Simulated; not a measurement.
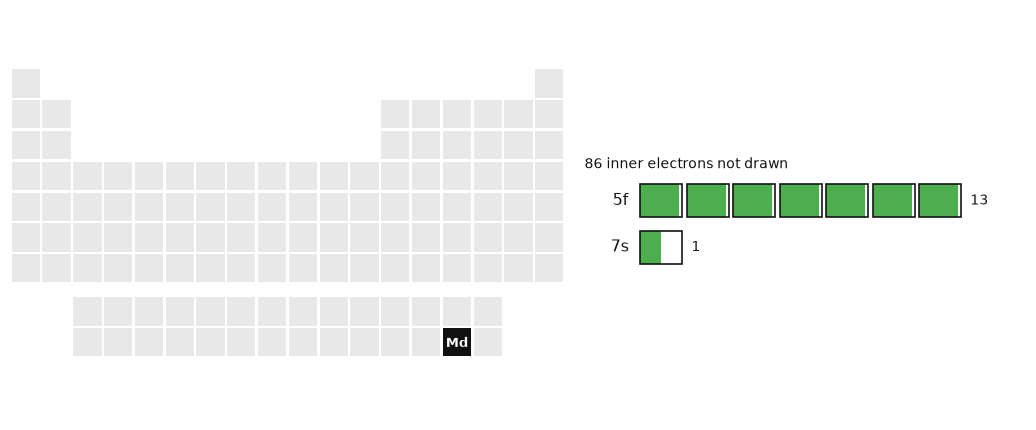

Fig. 1: Left, the place of mendelevium in the periodic table; right, the outer shells as the input fills them: a box for each of the 2l + 1 orbitals, shaded by the share of the shell that is filled, with the electron count at the right.

# Atomic calculation for Md⁺

- system: Md⁺ (Z = 101, 100 electrons) in the configuration [Rn] 5f13 7s1.
- method: scalar-relativistic Kohn-Sham, LDA (Slater exchange, Perdew-Wang correlation), spin-unpolarised, spherical densities, point nucleus (the in-house radial solver)

### The input
```
Z 101
configuration [Rn] 5f13 7s1
relativity scalar-relativistic
functional lda,pw
spin unpolarised
nucleus point
c 137.035999084
mesh_end 20
max_iterations 55
```

Energies in input and log are in hartree, lengths in bohr.

Hardware: 1 thread of Arm Neoverse N1, 40 GiB of memory available, shared host.

Launched within a batch (the task file carries these settings):
```bash
python <driver script> task.json out
```

### The program's output
```
1s      1   2.0000       -5387.18922306
2s      1   2.0000       -1045.43349556
2p      1   6.0000        -834.09290145
3s      1   2.0000        -271.63616266
3p      1   6.0000        -214.29002944
3d      1  10.0000        -172.08692946
4s      1   2.0000         -72.90110339
4p      1   6.0000         -54.27624172
4d      1  10.0000         -38.20670240
4f      1  14.0000         -22.04615394
5s      1   2.0000         -16.99899684
5p      1   6.0000         -10.99281386
5d      1  10.0000          -5.45753952
5f      1  13.0000          -0.46164411
6s      1   2.0000          -2.54935231
6p      1   6.0000          -1.19542849
7s      1   1.0000          -0.36747936
Etot -35636.550511313195
Ekin 44054.31955028925
Encl -92206.75491064787
Eh 13060.269458688803
Exc -544.3846096433779
err 1.286478613720868e-08
it 16
```

### Outcome

```
                       quantity                value
                        outcome            converged
                   total energy  −35636.5505 hartree
                 kinetic energy   44054.3196 hartree
        electron–nucleus energy  −92206.7549 hartree
                 Hartree energy   13060.2695 hartree
    exchange–correlation energy  −544.384610 hartree
radius at density 0.001 e/bohr³            4.30 bohr
                 SCF iterations                   16
```

### What is odd here

A numerical setting was moved from its usual value: mesh end rmax = 20. The program ran to the end, and its total energy equals that of the same run with the usual input (−35636.55051 hartree) within 10⁻⁵ hartree, so the oddity leaves no trace in it.

Timing: of two timed runs behind this, the shorter took 0.27 s of wall time and the longer 0.28 s, on one thread of Arm Neoverse N1. The machines were shared, so the times are rough.
